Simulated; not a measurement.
# Run report: TaCl5, geometry relaxation

System: TaCl5, SMILES Cl[Ta](Cl)(Cl)(Cl)Cl.
Method: B3LYP/def2-SVP, RKS, core potentials def2-SVP.

The geometry comes from this level: PBE0-D4/def2-TZVP.

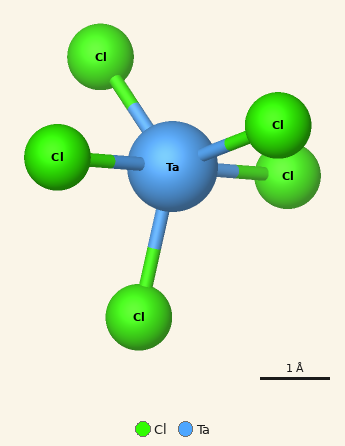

*The input geometry (ball-and-stick view, seen at a tilt). Sticks mark near contacts.*

Bond lengths as drawn: Cl–Ta 2.27 to 2.32 Å.

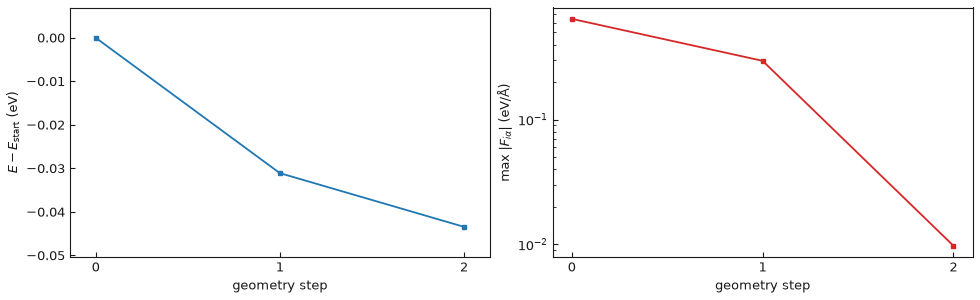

*Progress of the relaxation, step by step (the first geometry is step 0 here and step 1 in the log).*

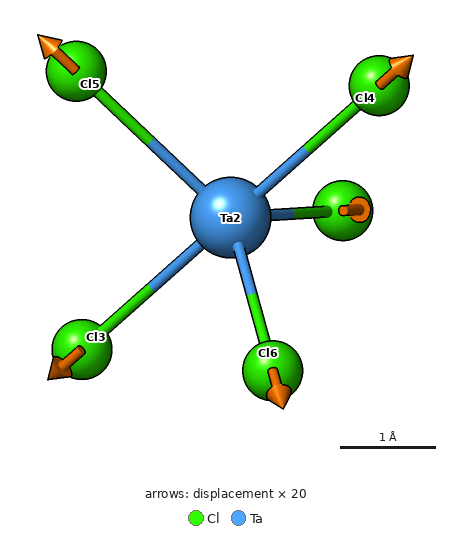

*The starting structure with the displacements as orange arrows, magnified 20 times (ball-and-stick view, seen at a tilt). The two geometries are laid on each other by the best rigid fit.*

The largest moves after the best rigid fit, 0.029 Å, are those of Cl1, Cl5 and Cl6. Ta stays in place. Distances before and after: Cl1–Ta2 2.274 → 2.303 Å, Ta2–Cl3 2.320 → 2.348 Å. The energy falls by 0.043 eV in 2 geometry steps. Largest force component: 0.64 eV/Å at the start, 0.0098 eV/Å at the end. (Atoms are counted from 1 in the order of the input.)

The input and output of the run follow.

Input
```yaml
crystal:
  periodic: [false, false, false]
  atoms:
    - {symbol: Cl, position_ang: [-0.945870, -1.732280, 1.129070]}
    - {symbol: Ta, position_ang: [-0.000010, 0.000020, -0.000000]}
    - {symbol: Cl, position_ang: [0.088620, -1.299730, -1.919800]}
    - {symbol: Cl, position_ang: [-0.088890, 1.299790, 1.919770]}
    - {symbol: Cl, position_ang: [2.262070, 0.225440, -0.048090]}
    - {symbol: Cl, position_ang: [-1.315920, 1.506750, -1.080940]}
basis:
  gaussian: {orbitals: def2-SVP}
relax: {}
magnetization: {spin_polarized: false}
hamiltonian: {xc: {name: B3LYP}}
```

Command:
```bash
dft run in.yaml --threads 8 --pin off --max-ram 17400MiB --events-out events.jsonl --progress --plain --runs-dir runs
```

The program's output
```
The last accepted step is kept in runs//last_step.txt (removed where the run ends without a failure and the disk answers)
Functional definition: B3LYP
  name "B3LYP"
  parameter a0 = 0.2
  parameter ax = 0.72
  parameter ac = 0.81
  exchange = (1 - a0 - ax)*slater_x + ax*b88_x + a0*exact_x
  correlation = (1 - ac)*vwn_rpa_c + ac*lyp_c
1206 factors; integrals over basis functions are off by at most 2.1e-4 eV
mean field evaluation 1: about -64153.0215 eV, gradient 3.2e1 eV
mean field evaluation 2: about -64121.3202 eV, gradient 1.3e2 eV
mean field evaluation 4: about -64155.7859 eV, gradient 3.0e0 eV
mean field evaluation 8: about -64155.8757 eV, gradient 4.7e-2 eV
mean field evaluation 16: about -64155.8757 eV, gradient 3.7e-5 eV
mean field -64155.87570377 eV, -2357.6849456993 hartree, gradient 3.7e-5 eV, S^2 0.000000; 0 other end points of the search recorded, 0 dependent functions left out
the calculation of the forces begins
reference -64155.87601306 eV, -2357.6849570654 hartree; 49, 49 occupied and 73, 73 virtual orbitals, 1206 factors
relax step   1: F+E_penalty+E_count = -64155.87570377 eV  Δ(F+E_penalty+E_count) = +0.000e0 eV  max|allowed force component| = 6.426e-1 eV/Å  Δτ_max = 0.0000 Å  (27 SCF iters, accepted)
these checks for a lower state are left out or cut short: starts, cluster_reference, orbital_swaps, neighbouring_geometries, increment
1206 factors; integrals over basis functions are off by at most 1.7e-4 eV
mean field -64155.90679999 eV, -2357.6860884639 hartree, gradient 1.5e-5 eV, S^2 0.000000; 0 other end points of the search recorded, 0 dependent functions left out
the calculation of the forces begins
reference -64155.90710955 eV, -2357.6860998403 hartree; 49, 49 occupied and 73, 73 virtual orbitals, 1206 factors
relax step   2: F+E_penalty+E_count = -64155.90679999 eV  Δ(F+E_penalty+E_count) = -3.110e-2 eV  max|allowed force component| = 2.961e-1 eV/Å  Δτ_max = 0.0452 Å  (32 SCF iters, accepted)
these checks for a lower state are left out or cut short: starts, cluster_reference, orbital_swaps, neighbouring_geometries, increment
1206 factors; integrals over basis functions are off by at most 1.8e-4 eV
mean field -64155.91913671 eV, -2357.6865418303 hartree, gradient 1.2e-5 eV, S^2 0.000000; 0 other end points of the search recorded, 0 dependent functions left out
the calculation of the forces begins
reference -64155.91944620 eV, -2357.6865532036 hartree; 49, 49 occupied and 73, 73 virtual orbitals, 1206 factors
relax step   3: F+E_penalty+E_count = -64155.91913671 eV  Δ(F+E_penalty+E_count) = -1.234e-2 eV  max|allowed force component| = 9.768e-3 eV/Å  Δτ_max = 0.0177 Å  (32 SCF iters, accepted)
1206 factors; integrals over basis functions are off by at most 1.8e-4 eV
mean field evaluation 32: about -64155.9191 eV, gradient 1.2e-5 eV
mean field -64155.91913671 eV, -2357.6865418303 hartree, gradient 1.2e-5 eV, S^2 0.000000; 1 other end points of the search recorded, 0 dependent functions left out
the calculation of the forces begins
reference -64155.91944620 eV, -2357.6865532036 hartree; 49, 49 occupied and 73, 73 virtual orbitals, 1206 factors
Total energy: -64155.91944620 eV, -2357.6865532036 hartree
Atom 0 at    -0.958110    -1.754435     1.143510 Å, force    -0.004052    -0.007309     0.004793 eV/Å
Atom 1 at    -0.000005    -0.000015     0.000014 Å, force    -0.000184    -0.000051    -0.000014 eV/Å
Atom 2 at     0.089733    -1.315143    -1.942455 Å, force    -0.000030    -0.000361    -0.000673 eV/Å
Atom 3 at    -0.089903     1.315108     1.942479 Å, force     0.000120     0.000392     0.000641 eV/Å
Atom 4 at     2.291055     0.228426    -0.048785 Å, force     0.009768     0.001046    -0.000077 eV/Å
Atom 5 at    -1.332770     1.526049    -1.094753 Å, force    -0.005622     0.006283    -0.004670 eV/Å
Dipole moment:     0.000044    -0.000023     0.000023 e Å
```

Trajectory as extended XYZ (Å, eV, eV/Å), 3 frames, from step=1 to step=3
```
6
Properties=species:S:1:pos:R:3:forces:R:3 step=1 energy=-64155.87570
Cl   -0.9459   -1.7323    1.1291   -0.2686  -0.4915   0.3204
Ta    0.0000    0.0000    0.0000   -0.0005  -0.0011   0.0006
Cl    0.0886   -1.2997   -1.9198    0.0218  -0.3192  -0.4716
Cl   -0.0889    1.2998    1.9198   -0.0217   0.3193   0.4715
Cl    2.2621    0.2254   -0.0481    0.6426   0.0644  -0.0138
Cl   -1.3159    1.5068   -1.0809   -0.3736   0.4281  -0.3071
6
Properties=species:S:1:pos:R:3:forces:R:3 step=2 energy=-64155.90680
Cl   -0.9644   -1.7659    1.1510    0.1238   0.2267  -0.1479
Ta    0.0000   -0.0001    0.0000    0.0002   0.0007  -0.0004
Cl    0.0903   -1.3251   -1.9572   -0.0122   0.1802   0.2665
Cl   -0.0906    1.3250    1.9571    0.0122  -0.1803  -0.2663
Cl    2.3060    0.2300   -0.0491   -0.2961  -0.0299   0.0063
Cl   -1.3414    1.5360   -1.1020    0.1721  -0.1975   0.1418
6
Properties=species:S:1:pos:R:3:forces:R:3 step=3 energy=-64155.91914
Cl   -0.9581   -1.7544    1.1435   -0.0041  -0.0073   0.0048
Ta    0.0000    0.0000    0.0000   -0.0002  -0.0001   0.0000
Cl    0.0897   -1.3151   -1.9425    0.0000  -0.0004  -0.0007
Cl   -0.0899    1.3151    1.9425    0.0001   0.0004   0.0006
Cl    2.2911    0.2284   -0.0488    0.0098   0.0010  -0.0001
Cl   -1.3328    1.5260   -1.0948   -0.0056   0.0063  -0.0047
```

Results in brief

```csv
quantity,value
outcome,converged
total energy,−2357.686553 hartree
basis functions,122
largest force,0.010 eV/Å
SCF solution under orbital rotations,stable
dipole moment,0.00 D
hardware,"8 threads of Arm Neoverse V1, 24 GiB of memory available, shared host"
wall time,6.6 s (CPU time 46 s)
peak memory,0.36 GiB
```
